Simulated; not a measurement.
# Run report: CH5AlO2, geometry relaxation

The run: geometry relaxation of CH5AlO2, SMILES C[Al](O)O. Method and program: CCSDT/MINI, RHF, sfX2C.

The atoms were displaced at random from an optimised geometry. Figures and captions count atoms from 1; the log counts them from 0 in places.

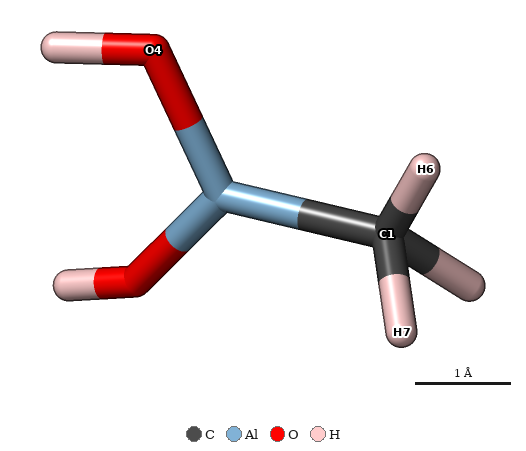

The structure as given in the input (stick view, seen at a tilt; atoms are numbered from 1 in the order of the input). Sticks mark near contacts. Bond lengths as drawn: Al–C 1.94 Å, Al–O 1.64 to 1.76 Å, C–H 1.07 to 1.24 Å and H–O 0.82 to 1.05 Å.

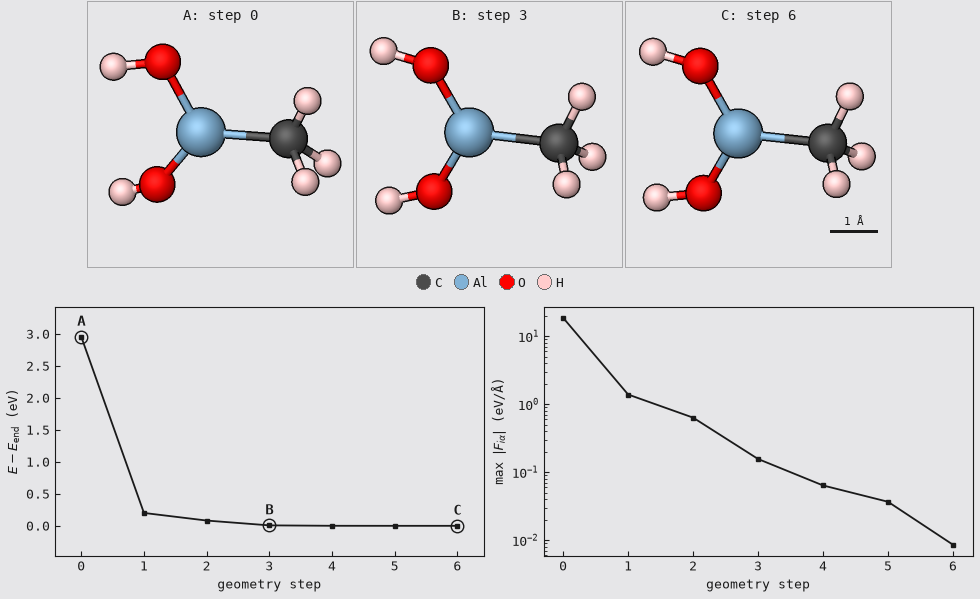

Frames of the relaxation (ball-and-stick view, seen at a tilt) above the curves, on which the letters mark them (the first geometry is step 0 here and step 1 in the log).

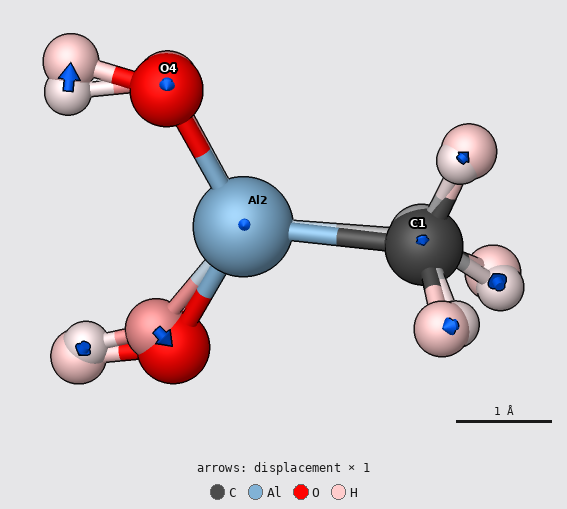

Start (faint) and end (solid) with the displacements as blue arrows, at true length (ball-and-stick view, seen at a tilt). The two geometries are laid on each other by the best rigid fit. H9 moves most after the best rigid fit: 0.32 Å. By element the largest moves are H 0.32 Å, O 0.26 Å, C 0.11 Å, Al 0.08 Å. Distances before and after: O3–H8 0.815 → 1.064 Å, C1–H6 1.073 → 1.205 Å, Al2–O3 1.638 → 1.710 Å, Al2–O4 1.758 → 1.711 Å. Among the angles that change: H5–C1–H7 80.0° → 104.6°, Al2–O4–H9 110.8° → 130.0°, Al2–O3–H8 145.4° → 130.3°. The energy falls by 2.957 eV in 6 geometry steps. The largest force component goes from 19 to 0.0086 eV/Å. (Atoms are counted from 1 in the order of the input.)

The input and output of the run follow.

Input:
```yaml
crystal:
  periodic: [false, false, false]
  atoms:
    - {symbol: C, position_ang: [-0.107947, 1.113450, -0.945502]}
    - {symbol: Al, position_ang: [-0.071350, -0.389545, 0.288378]}
    - {symbol: O, position_ang: [0.776867, -1.785918, 0.177885]}
    - {symbol: O, position_ang: [-1.032186, -0.205554, 1.749005]}
    - {symbol: H, position_ang: [-0.117634, 0.956299, -2.138705]}
    - {symbol: H, position_ang: [-0.652343, 1.987067, -0.642244]}
    - {symbol: H, position_ang: [0.943511, 1.690153, -1.246634]}
    - {symbol: H, position_ang: [0.942998, -2.500173, 0.534325]}
    - {symbol: H, position_ang: [-0.757547, -0.923662, 2.471078]}
basis:
  gaussian: {orbitals: MINI.json}
magnetization: {spin_polarized: false}
hamiltonian: {pseudopotentials: {relativity: scalar}}
correlation: {method: ccsdt, electrons: outside_noble_gas}
relax: {max_steps: 60}
```

Launch command:
```bash
dft run in.yaml --threads 1 --pin off --max-ram 3480MiB --events-out events.jsonl --progress --plain --runs-dir runs
```

The program's output:
```
The last accepted step is kept in runs//last_step.txt (removed where the run ends without a failure and the disk answers)
Functional definition: HF
  name "HF"
  exchange = exact_x
  correlation = 0
588 factors; integrals over basis functions are off by at most 1.5e-8 eV
mean field evaluation 1: about -11703.7237 eV, gradient 2.7e1 eV
mean field evaluation 2: about -11703.7607 eV, gradient 2.7e1 eV
mean field evaluation 4: about -11706.6759 eV, gradient 1.7e0 eV
mean field evaluation 8: about -11706.6893 eV, gradient 3.2e-2 eV
mean field evaluation 16: about -11706.6470 eV, gradient 4.9e-1 eV
mean field -11706.68934098 eV, -430.2128982021 hartree, gradient 2.5e-6 eV, S^2 0.000000; 0 other end points of the search recorded, 0 dependent functions left out
8 core orbitals not correlated: weight in the atoms' cores, before any rotation towards them, 0.999 or more for the frozen orbitals, at most 0.000 for the correlated occupied ones
reference -11706.68934098 eV, -430.2128982021 hartree; 12, 12 occupied and 9, 9 virtual orbitals, 588 factors
second order -4.05075341 eV of doubles, -0.00000000 eV of singles
cycle   1  -4.45412037 eV  change   -4.0e-1 eV  update   1.2e-1
cycle   2  -4.84937740 eV  change   -4.0e-1 eV  update   6.1e-2
cycle   3  -5.05852750 eV  change   -2.1e-1 eV  update   3.2e-2
cycle   4  -5.07262688 eV  change   -1.4e-2 eV  update   8.1e-3
cycle   5  -5.07145286 eV  change    1.2e-3 eV  update   4.6e-3
cycle   6  -5.06990980 eV  change    1.5e-3 eV  update   1.6e-3
cycle   7  -5.07009942 eV  change   -1.9e-4 eV  update   5.7e-4
cycle   8  -5.07011995 eV  change   -2.1e-5 eV  update   2.5e-4
cycle   9  -5.07005776 eV  change    6.2e-5 eV  update   9.8e-5
cycle  10  -5.07006652 eV  change   -8.8e-6 eV  update   4.4e-5
cycle  11  -5.07006408 eV  change    2.4e-6 eV  update   2.0e-5
cycle  12  -5.07006784 eV  change   -3.8e-6 eV  update   7.3e-6
cycle  13  -5.07006865 eV  change   -8.2e-7 eV  update   3.5e-6
cycle  14  -5.07006917 eV  change   -5.1e-7 eV  update   1.6e-6
the calculation of the forces begins
relax step   1: F+E_penalty+E_count = -11711.75941015 eV  Δ(F+E_penalty+E_count) = +0.000e0 eV  max|allowed force component| = 1.873e1 eV/Å  Δτ_max = 0.0000 Å  (53 SCF iters, accepted)
these checks for a lower state are left out or cut short: starts, cluster_reference, orbital_swaps, neighbouring_geometries, increment
588 factors; integrals over basis functions are off by at most 1.6e-8 eV
mean field -11709.05269624 eV, -430.2997499058 hartree, gradient 2.4e-6 eV, S^2 0.000000; 0 other end points of the search recorded, 0 dependent functions left out
[... from here on the field's lines of each further geometry are left out, up to the last ...]
relax step   2: F+E_penalty+E_count = -11714.51454609 eV  Δ(F+E_penalty+E_count) = -2.755e0 eV  max|allowed force component| = 1.393e0 eV/Å  Δτ_max = 0.1950 Å  (44 SCF iters, accepted)
relax step   3: F+E_penalty+E_count = -11714.63352080 eV  Δ(F+E_penalty+E_count) = -1.190e-1 eV  max|allowed force component| = 6.364e-1 eV/Å  Δτ_max = 0.1068 Å  (44 SCF iters, accepted)
relax step   4: F+E_penalty+E_count = -11714.70889081 eV  Δ(F+E_penalty+E_count) = -7.537e-2 eV  max|allowed force component| = 1.566e-1 eV/Å  Δτ_max = 0.1999 Å  (42 SCF iters, accepted)
relax step   5: F+E_penalty+E_count = -11714.71540090 eV  Δ(F+E_penalty+E_count) = -6.510e-3 eV  max|allowed force component| = 6.390e-2 eV/Å  Δτ_max = 0.0803 Å  (35 SCF iters, accepted)
relax step   6: F+E_penalty+E_count = -11714.71600511 eV  Δ(F+E_penalty+E_count) = -6.042e-4 eV  max|allowed force component| = 3.675e-2 eV/Å  Δτ_max = 0.0216 Å  (36 SCF iters, accepted)
8 core orbitals not correlated: weight in the atoms' cores, before any rotation towards them, 1.000 or more for the frozen orbitals, at most 0.000 for the correlated occupied ones
reference -11709.19556675 eV, -430.3050003003 hartree; 12, 12 occupied and 9, 9 virtual orbitals, 588 factors
second order -4.37954870 eV of doubles, -0.00000000 eV of singles
cycle   1  -4.79904379 eV  change   -4.2e-1 eV  update   1.3e-1
cycle   2  -5.25720000 eV  change   -4.6e-1 eV  update   7.1e-2
cycle   3  -5.50582913 eV  change   -2.5e-1 eV  update   3.6e-2
cycle   4  -5.52363830 eV  change   -1.8e-2 eV  update   9.1e-3
cycle   5  -5.52185022 eV  change    1.8e-3 eV  update   5.2e-3
cycle   6  -5.52023419 eV  change    1.6e-3 eV  update   1.8e-3
cycle   7  -5.52064393 eV  change   -4.1e-4 eV  update   6.5e-4
cycle   8  -5.52060598 eV  change    3.8e-5 eV  update   2.7e-4
cycle   9  -5.52050128 eV  change    1.0e-4 eV  update   1.1e-4
cycle  10  -5.52051568 eV  change   -1.4e-5 eV  update   4.8e-5
cycle  11  -5.52051241 eV  change    3.3e-6 eV  update   2.2e-5
cycle  12  -5.52052053 eV  change   -8.1e-6 eV  update   7.9e-6
cycle  13  -5.52052440 eV  change   -3.9e-6 eV  update   3.9e-6
cycle  14  -5.52052579 eV  change   -1.4e-6 eV  update   1.6e-6
the calculation of the forces begins
relax step   7: F+E_penalty+E_count = -11714.71609254 eV  Δ(F+E_penalty+E_count) = -8.743e-5 eV  max|allowed force component| = 8.568e-3 eV/Å  Δτ_max = 0.0049 Å  (36 SCF iters, accepted)
588 factors; integrals over basis functions are off by at most 1.6e-8 eV
mean field evaluation 96: about -11705.7465 eV, gradient 2.9e1 eV
mean field -11709.19556675 eV, -430.3050003003 hartree, gradient 2.0e-6 eV, S^2 0.000000; 1 other end points of the search recorded, 0 dependent functions left out
8 core orbitals not correlated: weight in the atoms' cores, before any rotation towards them, 1.000 or more for the frozen orbitals, at most 0.000 for the correlated occupied ones
reference -11709.19556675 eV, -430.3050003003 hartree; 12, 12 occupied and 9, 9 virtual orbitals, 588 factors
second order -4.37954870 eV of doubles, -0.00000000 eV of singles
cycle   1  -4.79904381 eV  change   -4.2e-1 eV  update   1.3e-1
cycle   2  -5.25720002 eV  change   -4.6e-1 eV  update   7.1e-2
cycle   3  -5.50582912 eV  change   -2.5e-1 eV  update   3.6e-2
cycle   4  -5.52363833 eV  change   -1.8e-2 eV  update   9.1e-3
cycle   5  -5.52185031 eV  change    1.8e-3 eV  update   5.2e-3
cycle   6  -5.52023427 eV  change    1.6e-3 eV  update   1.8e-3
cycle   7  -5.52064386 eV  change   -4.1e-4 eV  update   6.5e-4
cycle   8  -5.52060596 eV  change    3.8e-5 eV  update   2.7e-4
cycle   9  -5.52050137 eV  change    1.0e-4 eV  update   1.1e-4
cycle  10  -5.52051576 eV  change   -1.4e-5 eV  update   4.8e-5
cycle  11  -5.52051247 eV  change    3.3e-6 eV  update   2.2e-5
cycle  12  -5.52052060 eV  change   -8.1e-6 eV  update   7.9e-6
cycle  13  -5.52052444 eV  change   -3.8e-6 eV  update   3.9e-6
cycle  14  -5.52052576 eV  change   -1.3e-6 eV  update   1.6e-6
the calculation of the forces begins
Total energy: -11714.71609251 eV, -430.5078758801 hartree
Relativity: scalar
Atom 0 at    -0.007989     1.144993    -0.978807 Å, force    -0.001991     0.003301     0.000516 eV/Å
Atom 1 at    -0.010822    -0.347202     0.324367 Å, force     0.002492    -0.008568     0.003647 eV/Å
Atom 2 at     0.886256    -1.752695    -0.056551 Å, force    -0.001095     0.001664     0.000336 eV/Å
Atom 3 at    -0.910708    -0.154352     1.766616 Å, force    -0.000347    -0.000216     0.000783 eV/Å
Atom 4 at    -0.305038     0.812143    -2.098881 Å, force    -0.000117    -0.000498    -0.001252 eV/Å
Atom 5 at    -0.774579     2.030148    -0.694144 Å, force     0.000382     0.001637    -0.001635 eV/Å
Atom 6 at     1.064842     1.682963    -1.096944 Å, force     0.000828     0.001062    -0.000744 eV/Å
Atom 7 at     1.021523    -2.652923     0.494977 Å, force    -0.000111     0.000562    -0.000482 eV/Å
Atom 8 at    -1.039116    -0.820956     2.586952 Å, force    -0.000040     0.001055    -0.001170 eV/Å
Dipole moment:     0.002888    -0.449652     0.393791 e Å
```

Trajectory as extended XYZ (Å, eV, eV/Å), 7 frames, from step=1 to step=7:
```
9
Properties=species:S:1:pos:R:3:forces:R:3 step=1 energy=-11711.75941
C    -0.1079    1.1135   -0.9455    4.3930  -2.6377  -2.7410
Al   -0.0713   -0.3895    0.2884   -0.6549   0.8699   0.5132
O     0.7769   -1.7859    0.1779   -3.9611  17.9075  -9.2187
O    -1.0322   -0.2056    1.7490    0.3046   0.4904  -1.0501
H    -0.1176    0.9563   -2.1387   -1.8117  -0.6567  -0.2101
H    -0.6523    1.9871   -0.6422   -3.1899   3.6692   1.0847
H     0.9435    1.6902   -1.2466    0.5254  -0.3358   1.6681
H     0.9430   -2.5002    0.5343    4.5382 -18.7348   8.9926
H    -0.7575   -0.9237    2.4711   -0.1435  -0.5720   0.9613
9
Properties=species:S:1:pos:R:3:forces:R:3 step=2 energy=-11714.51455
C    -0.0246    1.1447   -0.9945    1.0773  -0.0006  -1.3931
Al   -0.0580   -0.3354    0.2800   -0.8365   0.6638   0.8229
O     0.7838   -1.7387    0.1323    0.5751  -0.0588  -0.8332
O    -1.0136   -0.1766    1.7406    0.3036   0.0823  -0.3198
H    -0.2909    0.8878   -2.1747    0.0275   0.0774   0.7799
H    -0.7417    2.0226   -0.6834   -0.6233   0.6073   0.1631
H     1.0714    1.7038   -1.1001   -0.5229  -0.4001   0.1796
H     0.9935   -2.6468    0.5594    0.2490  -1.0060   0.4102
H    -0.7957   -0.9193    2.4879   -0.2497   0.0346   0.1902
9
Properties=species:S:1:pos:R:3:forces:R:3 step=3 energy=-11714.63352
C    -0.0134    1.1510   -0.9976    0.2447   0.0907  -0.4296
Al   -0.0202   -0.3211    0.3118   -0.6364   0.3115   0.5824
O     0.8121   -1.7441    0.1009    0.4045  -0.2770  -0.4244
O    -0.9745   -0.1227    1.7653    0.2948  -0.3441  -0.0016
H    -0.3029    0.8576   -2.1415    0.0538  -0.0245   0.2807
H    -0.7733    2.0333   -0.7038   -0.0601   0.1052   0.0464
H     1.0707    1.6871   -1.0978   -0.1747  -0.0433   0.0156
H     1.0257   -2.6864    0.4999    0.0408  -0.2091   0.1187
H    -0.8998   -0.9125    2.5103   -0.1674   0.3905  -0.1882
9
Properties=species:S:1:pos:R:3:forces:R:3 step=4 energy=-11714.70889
C    -0.0108    1.1461   -0.9823   -0.0912  -0.0423   0.1307
Al   -0.0308   -0.3408    0.3344    0.0212  -0.0413   0.0521
O     0.8651   -1.7374   -0.0262    0.0431   0.0627  -0.1566
O    -0.9177   -0.1529    1.7837   -0.0142   0.1329  -0.1170
H    -0.2978    0.7993   -2.1001   -0.0031   0.0161  -0.0196
H    -0.7713    2.0454   -0.7134    0.0503  -0.0570  -0.0265
H     1.0714    1.6639   -1.0887    0.0304   0.0360  -0.0240
H     1.0635   -2.6672    0.4371   -0.0345  -0.0302   0.0885
H    -1.0472   -0.8145    2.6032   -0.0019  -0.0769   0.0724
9
Properties=species:S:1:pos:R:3:forces:R:3 step=5 energy=-11714.71540
C    -0.0103    1.1473   -0.9801   -0.0037   0.0033   0.0083
Al   -0.0182   -0.3408    0.3269    0.0145   0.0015  -0.0310
O     0.8800   -1.7429   -0.0546    0.0369  -0.0639  -0.0111
O    -0.9102   -0.1647    1.7727   -0.0438   0.0258   0.0567
H    -0.3009    0.8072   -2.0992   -0.0045  -0.0021  -0.0117
H    -0.7713    2.0413   -0.7094   -0.0054  -0.0012   0.0093
H     1.0675    1.6748   -1.0954    0.0110   0.0140  -0.0058
H     1.0170   -2.6427    0.4978    0.0006   0.0132  -0.0139
H    -1.0292   -0.8374    2.5890   -0.0055   0.0094  -0.0008
9
Properties=species:S:1:pos:R:3:forces:R:3 step=6 energy=-11714.71601
C    -0.0085    1.1460   -0.9792    0.0078  -0.0012  -0.0112
Al   -0.0096   -0.3477    0.3219   -0.0005  -0.0367   0.0330
O     0.8870   -1.7561   -0.0552   -0.0144   0.0301   0.0000
O    -0.9109   -0.1529    1.7646    0.0137   0.0002  -0.0236
H    -0.3059    0.8144   -2.0998    0.0008   0.0050   0.0042
H    -0.7757    2.0298   -0.6917    0.0027  -0.0004  -0.0041
H     1.0644    1.6846   -1.0966   -0.0060   0.0011  -0.0021
H     1.0204   -2.6549    0.4993   -0.0025   0.0055  -0.0011
H    -1.0368   -0.8210    2.5842   -0.0016  -0.0036   0.0048
9
Properties=species:S:1:pos:R:3:forces:R:3 step=7 energy=-11714.71609
C    -0.0080    1.1450   -0.9788   -0.0020   0.0033   0.0005
Al   -0.0108   -0.3472    0.3244    0.0025  -0.0086   0.0036
O     0.8863   -1.7527   -0.0566   -0.0011   0.0017   0.0003
O    -0.9107   -0.1544    1.7666   -0.0003  -0.0002   0.0008
H    -0.3050    0.8121   -2.0989   -0.0001  -0.0005  -0.0013
H    -0.7746    2.0301   -0.6941    0.0004   0.0016  -0.0016
H     1.0648    1.6830   -1.0969    0.0008   0.0011  -0.0007
H     1.0215   -2.6529    0.4950   -0.0001   0.0006  -0.0005
H    -1.0391   -0.8210    2.5870    0.0000   0.0011  -0.0012
```

Results in brief:

| quantity | value |
| --- | --- |
| outcome | converged |
| total energy | −430.507876 hartree |
| SCF energy | −430.305000 hartree |
| MP2 energy | −430.465946 hartree |
| correlation energy | −0.202876 hartree |
| basis functions | 29 |
| largest force | 0.010 eV/Å |
| T1 diagnostic | 0.020 |
| SCF solution under orbital rotations | stable |
| hardware | 1 thread of Arm Neoverse V2, 24 GiB of memory available, shared host |
| wall time | 35 s |
| peak memory | 0.27 GiB |
